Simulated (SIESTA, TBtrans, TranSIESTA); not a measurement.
# Green-function transport: 4 layers of CaO(001) between Nb(100) leads (relaxed at zero bias, lead layers held), part 4 of 4

Aim: how much does the transmission of 4 layers of CaO(001) between Nb(100) leads (relaxed at zero bias, lead layers held) hang on the level of theory, and what does each level cost? The current runs along the third cell vector; the first and last atoms are layers of the leads.

SIESTA 5.4.2, TranSIESTA 5.4.2 and TBtrans 5.4.2; PBE, numerical atomic orbitals (DZP), PseudoDojo norm-conserving files converted to PSML; other levels are named step by step (the session's first sound run).

So far, conductance (G₀): step 5 (transmission at zero bias) 2.1e-4; step 7 (case periodic cell) 3.7e-4; step 9 (case basis SZP, periodic cell) 5.5e-4; step 11 (LDA PseudoDojo norm-conserving, case functional LDA, periodic …) 3.2e-4. Also open channels of the lead: step 5 2.68; step 9 2.74.

### 12. The junction at zero bias

This step: PBE, numerical atomic orbitals (DZP), PseudoDojo norm-conserving files converted to PSML; periodic run of the junction (SIESTA 5.4.2).

 The transverse mesh named in this case acts in the transmission step alone.

The input, DEV.fdf:

```
SystemLabel DEV
NumberOfAtoms 20
NumberOfSpecies 3
%block ChemicalSpeciesLabel
  1 41 Nb
  2 8 O
  3 20 Ca
%endblock ChemicalSpeciesLabel
LatticeConstant 1.0 Ang
%block LatticeVectors
  3.320000 0.000000 0.000000
  0.000000 3.320000 0.000000
  0.000000 0.000000 29.980000
%endblock LatticeVectors
AtomicCoordinatesFormat Ang
%block AtomicCoordinatesAndAtomicSpecies
  0.000000 0.000000 0.830000 1
  1.660000 1.660000 2.490000 1
  0.000000 0.000000 4.150000 1
  1.660000 1.660000 5.810000 1
  0.000000 0.000000 7.465523 1
  1.660000 1.660000 8.910092 1
  1.660000 1.660000 11.265777 2
  -0.000000 0.000000 11.215333 3
  0.000000 -0.000000 13.741002 2
  1.660000 1.660000 13.744723 3
  1.660000 1.660000 16.239029 2
  -0.000000 0.000000 16.235236 3
  -0.000000 0.000000 18.714286 2
  1.660000 1.660000 18.764653 3
  -0.000000 -0.000000 21.069927 1
  1.660000 1.660000 22.514496 1
  0.000000 0.000000 24.170000 1
  1.660000 1.660000 25.830000 1
  0.000000 0.000000 27.490000 1
  1.660000 1.660000 29.150000 1
%endblock AtomicCoordinatesAndAtomicSpecies
XC.Functional GGA
XC.Authors PBE
PAO.BasisSize DZP
PAO.EnergyShift 0.01 Ry
PAO.SplitNorm 0.15
Mesh.Cutoff 300 Ry
ElectronicTemperature 300 K
Spin non-polarized
MaxSCFIterations 200
SCF.MustConverge true
SCF.DM.Tolerance 0.0001
SCF.H.Tolerance 0.001 eV
SCF.Mixer.Method Pulay
SCF.Mixer.Weight 0.05
SCF.Mixer.History 10
WriteMullikenPop 1
%block kgrid.MonkhorstPack
  8 0 0 0.0
  0 8 0 0.0
  0 0 2 0.0
%endblock kgrid.MonkhorstPack
%block TS.Elecs
  Left
  Right
%endblock TS.Elecs
%block TS.Elec.Left
  HS ELEC.TSHS
  DM-init bulk
  chemical-potential Left
  semi-inf-direction -A3
  electrode-position 1
  bulk true
  Eta 0.0001 eV
  Out-of-core true
  tbt.Out-of-core false
%endblock TS.Elec.Left
%block TS.Elec.Right
  HS ELEC.TSHS
  DM-init bulk
  chemical-potential Right
  semi-inf-direction +A3
  electrode-position end -1
  bulk true
  Eta 0.0001 eV
  Out-of-core true
  tbt.Out-of-core false
%endblock TS.Elec.Right
%block TS.ChemPots
  Left
  Right
%endblock TS.ChemPots
%block TS.ChemPot.Left
  mu V/2
  contour.eq
    begin
      C-Left
      T-Left
    end
%endblock TS.ChemPot.Left
%block TS.Contour.C-Left
  part circle
  from -80.0 eV + V/2 to -10 kT + V/2
  points 40
  method g-legendre
%endblock TS.Contour.C-Left
%block TS.Contour.T-Left
  part tail
  from prev to inf
  points 10
  method g-fermi
%endblock TS.Contour.T-Left
%block TS.ChemPot.Right
  mu -V/2
  contour.eq
    begin
      C-Right
      T-Right
    end
%endblock TS.ChemPot.Right
%block TS.Contour.C-Right
  part circle
  from -80.0 eV - V/2 to -10 kT - V/2
  points 40
  method g-legendre
%endblock TS.Contour.C-Right
%block TS.Contour.T-Right
  part tail
  from prev to inf
  points 10
  method g-fermi
%endblock TS.Contour.T-Right
TS.Elecs.Neglect.Principal true
TS.Contours.Eq.Pole 2.5 eV
%block TS.Contours.nEq
  neq
%endblock TS.Contours.nEq
%block TS.Contour.nEq.neq
  part line
  from -|V|/2 - 5 kT to |V|/2 + 5 kT
  delta 0.02 eV
  method mid-rule
%endblock TS.Contour.nEq.neq
Diag.ParallelOverK true
SaveElectrostaticPotential true
DM.UseSaveDM true
SolutionMethod diagon
TS.HS.Save true
```

The run is started by

```bash
> OMP_NUM_THREADS=1 mpirun -n 4 siesta DEV.fdf > dense.scf0.out
```

What it wrote:

```text
[...]
initatomlists: Number of atoms, orbitals, and projectors:     20   316   340
siesta: k-grid: Number of k-points = 77
Attempting to read DM from file... Failed...
InitMesh: MESH = 36 x 36 x 320 = 414720
[...]
iscf     Eharris(eV)        E_KS(eV)     FreeEng(eV)     dDmax    Ef(eV) dHmax(eV)
[...]
scf:   25   -26345.551892   -26345.551863   -26345.598103  0.000225 -4.160781  0.002297
   scf:   26   -26345.551872   -26345.551867   -26345.598104  0.000053 -4.160718  0.002213
   scf:   27   -26345.551869   -26345.551868   -26345.598104  0.000029 -4.160737  0.001872
   scf:   28   -26345.551871   -26345.551870   -26345.598104  0.000057 -4.160829  0.000859
[...]
SCF Convergence by DM+H criterion
max |DM_out - DM_in|         :     0.0000574762
max |H_out - H_in|      (eV) :     0.0008591912
SCF cycle converged after 28 iterations
siesta:         Total =  -26345.551870
siesta:         Fermi =      -4.160829
Job completed
```

Elapsed: 99 s, on 4 MPI ranks of Arm Neoverse V2, shared host; peak memory 1.1 GiB.

The potential energy less E_F, planar mean oscillates, so the rows of the table below give means over windows of 2 Å about each position, cut where the curve ends. Its first 14 maxima inside the range that stand out by 2 % of the span (Å: eV): 1.7: -6.12, 3.3: -6.16, 5.0: -6.19, 6.7: -6.24, 8.2: -9.85, 10.1: -2.14, 12.5: -2.04, 15.0: -2.21, 17.5: -2.04, 19.9: -2.14, 21.8: -9.85, 23.3: -6.24, 25.0: -6.19, 26.7: -6.16. Its first 14 minima: 0.8: -24.1, 2.5: -23.9, 4.1: -24.1, 5.8: -24.2, 7.5: -24.4, 8.9: -24.7, 11.1: -22.9, 13.8: -23.5, 16.2: -23.5, 18.7: -23.5, 21.1: -24.7, 22.5: -24.4, 24.2: -24.2, 25.9: -24.1.

Electrostatic, planar mean. The potential energy less E_F, planar mean by z; means over each step:

| z (Å) | potential energy less E_F, planar mean (eV) |
| --- | --- |
| 0 | -15.6 |
| 2 | -14.5 |
| 4 | -13.1 |
| 6 | -13.3 |
| 8 | -17.7 |
| 10 | -8.43 |
| 12 | -9.28 |
| 14 | -11.5 |
| 16 | -11.5 |
| 18 | -9.44 |
| 20 | -8.47 |
| 22 | -17.6 |
| 24 | -13.3 |
| 26 | -13.1 |
| 28 | -14.6 |

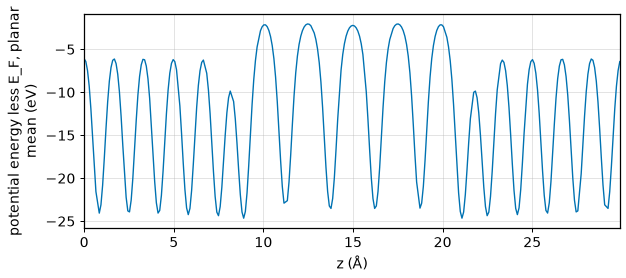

Potential energy less E_F, planar mean against z.

Counted from each run's Fermi level, the end layer's on-site energies lie 0.045 eV from those of the bulk electrode, a small step on average.

### 13. T(E) at 0 V

This step: PBE, numerical atomic orbitals (DZP), PseudoDojo norm-conserving files converted to PSML; Hamiltonian of the periodic cell between leads' self-energies (TBtrans 5.4.2).

The input, TBT.fdf:

```
TS.Voltage 0 eV
TBT.HS DEV.TSHS
%block TBT.k
  32 0 0 0.0
  0 32 0 0.0
  0 0 1 0.0
%endblock TBT.k
%block TBT.Contour.line
  from -0.62 eV to 0.62 eV
  delta 0.04 eV
  method mid-rule
%endblock TBT.Contour.line
TBT.T.Bulk true
TBT.DOS.Gf true
TBT.T.Eig 0
TBT.Elecs.Eta 0.0001 eV
%include DEV.fdf
```

The run is started by

```bash
> OMP_NUM_THREADS=1 mpirun -n 4 tbtrans TBT.fdf > dense.tbt0.out
```

What it wrote:

```text
[set-up: chosen lines alone; mixer, timer, moment and ruler lines and repeats of a warning are left out throughout]
                           *  WELCOME TO TBtrans  *
reinit: Reading from file TBT.fdf
reinit: System Label: DEV
tbt: Number of transport k-points = 514
tbt: Electronic temperature (reference)             =  300.0000 K
tbt: No applied bias
tbt:           >> Electrodes <<
tbt: >> Left
tbt:   Chemical shift                               =    0.000000 eV
tbt:   Electronic temperature                       =  300.000000 K
[...]
tbt:   Chemical shift                               =    0.000000 eV
tbt:   Electronic temperature                       =  300.000000 K
tbt:   Electrode self-energy imaginary Eta          =  0.1000E-03 eV
ts:              >> TBtrans contour <<
 Left principal cell is perfect!
 Right principal cell is perfect!
Region (12): [A]-device
  [ 5 -- 16 ]
  [ 1 -- 4 ]
  [ 17 -- 20 ]
  [ 12 -- 16 ]
Region (3): [TRI] device region
tbt: [memory] sum of electrode and sparse: 8.666 MB
tbt: Estimated file size of DEV.TBT.nc: 19.411 MB
[...]
Currents (ensure entire Fermi function window):
Left -> Right, V [V] / I [A]:  0.00000     V /  0.00000     A
Left -> Right, V [V] / P [W]:  0.00000     V /  0.00000     W
```

The job ended after 3.2 min (4 MPI ranks; peak memory 0.23 GiB).

One spin. Table of transmission by energy, zero at the Fermi level:

| energy (eV) | transmission |
| --- | --- |
| -0.600 | 6.4e-5 |
| -0.520 | 4.6e-4 |
| -0.480 | 0.00783 |
| -0.400 | 4.3e-5 |
| -0.320 | 4.3e-5 |
| -0.240 | 7.8e-5 |
| -0.160 | 0.00101 |
| -0.120 | 1.7e-4 |
| -0.040 | 8.0e-5 |
| 0.000 | 8.7e-5 |
| 0.040 | 0.00167 |
| 0.080 | 0.00382 |
| 0.120 | 7.3e-4 |
| 0.200 | 1.0e-3 |
| 0.240 | 1.9e-4 |
| 0.280 | 0.00321 |
| 0.320 | 2.3e-4 |
| 0.400 | 5.7e-5 |
| 0.520 | 1.4e-4 |
| 0.600 | 9.7e-5 |

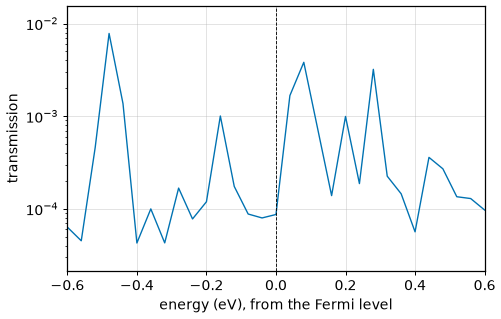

Transmission against energy.

The conductance is 5.9e-4 G0, 2.9 times that of the case PBE, DZP. That is a thermal mean; T at the Fermi level itself gives 8.7e-5 G0, and T(E) is not smooth near it. Per area that is a resistance of 2.40 Ω µm².

### 14. The ladder of levels

This step: transmission of one junction over levels of basis, functional and code, with cost (SIESTA post-processed).

The levels are set side by side. They share one geometry, unless a row names other leads, so they differ by the settings that each row names.

Times from shared hosts. Ladder, by row:

| level | program | T at E_F, sum over listed spins | conductance (G0) | r.m.s. of T(E) from the first row | core-minutes, all zero-bias steps |
| --- | --- | --- | --- | --- | --- |
| PBE, DZP | TBtrans | 1.25e-4 | 2.05e-4 | 0 | 30.31 |
| periodic cell | TBtrans | 6.65e-5 | 3.70e-4 | 0.006325 | 10.61 |
| basis SZP, periodic cell | TBtrans | 1.84e-4 | 5.46e-4 | 0.003557 | 5.29 |
| functional LDA, periodic cell | TBtrans | 1.01e-4 | 3.20e-4 | 0.003394 | 10.87 |
| periodic cell, transverse k mesh 32×32 | TBtrans | 8.70e-5 | 5.94e-4 | 0.00302 | 20.17 |

1e-10 stands for smaller values and for energies where a level's lead has no channel. Table of transmission by energy, zero at the Fermi level:

| energy (eV) | PBE, DZP | periodic cell | basis SZP, periodic cell | functional LDA, periodic cell | periodic cell, transverse k mesh … |
| --- | --- | --- | --- | --- | --- |
| -0.600 | 5.6e-5 | 1.6e-4 | 9.1e-5 | 1.7e-4 | 6.4e-5 |
| -0.480 | 3.2e-5 | 0.0290 | 5.8e-5 | 0.00697 | 0.00783 |
| -0.440 | 0.00134 | 2.5e-5 | 5.8e-5 | 3.0e-5 | 0.00137 |
| -0.400 | 2.9e-5 | 4.0e-5 | 6.9e-5 | 5.5e-5 | 4.3e-5 |
| -0.280 | 3.9e-5 | 4.4e-5 | 9.3e-5 | 5.6e-5 | 1.7e-4 |
| -0.160 | 1.9e-4 | 1.6e-4 | 2.4e-4 | 2.1e-4 | 0.00101 |
| -0.040 | 2.2e-4 | 7.9e-5 | 2.0e-4 | 1.1e-4 | 8.0e-5 |
| 0.000 | 1.2e-4 | 6.7e-5 | 1.8e-4 | 1.0e-4 | 8.7e-5 |
| 0.040 | 9.1e-5 | 9.0e-5 | 2.4e-4 | 1.5e-4 | 0.00167 |
| 0.120 | 0.00642 | 9.9e-4 | 0.00224 | 3.2e-4 | 7.3e-4 |
| 0.160 | 0.00144 | 1.7e-4 | 2.0e-4 | 2.8e-4 | 1.4e-4 |
| 0.280 | 1.4e-4 | 0.0119 | 0.00337 | 0.00885 | 0.00321 |
| 0.320 | 0.0129 | 6.9e-5 | 4.8e-4 | 7.8e-5 | 2.3e-4 |
| 0.400 | 1.7e-4 | 6.3e-5 | 4.6e-4 | 9.7e-5 | 5.7e-5 |
| 0.480 | 4.5e-5 | 2.8e-5 | 1.8e-4 | 3.6e-5 | 2.7e-4 |
| 0.600 | 4.9e-5 | 7.8e-5 | 6.0e-4 | 2.0e-4 | 9.7e-5 |

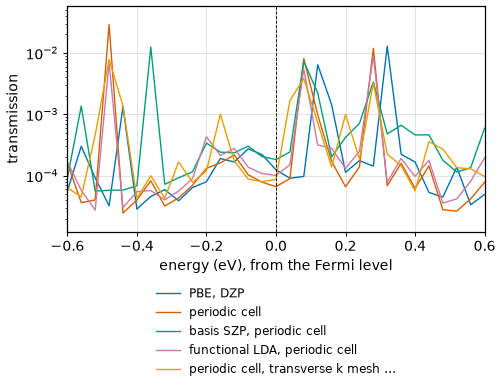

Transmission, plotted against energy.

### 15. Results

| Item | Value |
| --- | --- |
| conductance, PBE, DZP | 2.1e-4 G₀ |
| conductance, periodic cell | 3.7e-4 G₀ |
| conductance, basis SZP, periodic cell | 5.5e-4 G₀ |
| conductance, functional LDA, periodic cell | 3.2e-4 G₀ |
| conductance, periodic cell, transverse k mesh 32×32 | 5.9e-4 G₀ |
| largest force component left on a free atom in the relaxation shown, at its settings | 0.0288 eV/Å |

What this shows: The conductance is 2.1e-4 G0 by PBE, DZP and spans 2.1e-4 (PBE, DZP) to 5.9e-4 G0 (periodic cell, transverse k mesh 32×32) over the 5 levels of the ladder counted here; side tests aren't counted. So the choice decides the result. In the case PBE, DZP the junction passes 0.0074 % of what the lead's channels allow, which is tunnelling. Among rungs that give a conductance the cost spans 5.3 to 30 core-minutes on shared hosts, where costs within about 30 % count as alike and the number of cycles enters too; no other level comes within 10 % of the conductance by PBE, DZP. In the case periodic cell T(E) doesn't run one way near the Fermi level; it lies from 6.7e-5 to 0.0081 within 0.08 eV. T(E) is not on one transverse mesh throughout (16×16 and 32×32), so differences between cases hold the meshes' errors too. TranSIESTA warns that the electrodes have fewer than the 20 k-points along the current that it recommends. The first level has open boundaries; rungs on a periodic cell are best compared with each other, since against an open run the change of boundary enters too. The barrier is strained to the lead's lattice, with one termination and registry; semilocal functionals give it too small a gap. Of the session's 17 records, 4 are not shown: repeated electrode runs and relaxations, cycles of the same form as earlier ones, some side tests of settings, or summaries that rest on unsound runs.

[Logs are printed without paths, hosts, clocks, repeated set-up lines and the standing remarks that a program may print on its own settings, such as how far it seeks lower states.]

[Hosts, paths, dates, database ids (printed as entryN), source tags and the programs' standing remarks are cut or masked in the printed files.]

[The hand estimate by Mott's formula is printed only where it lies within 25 % of the full integral.]
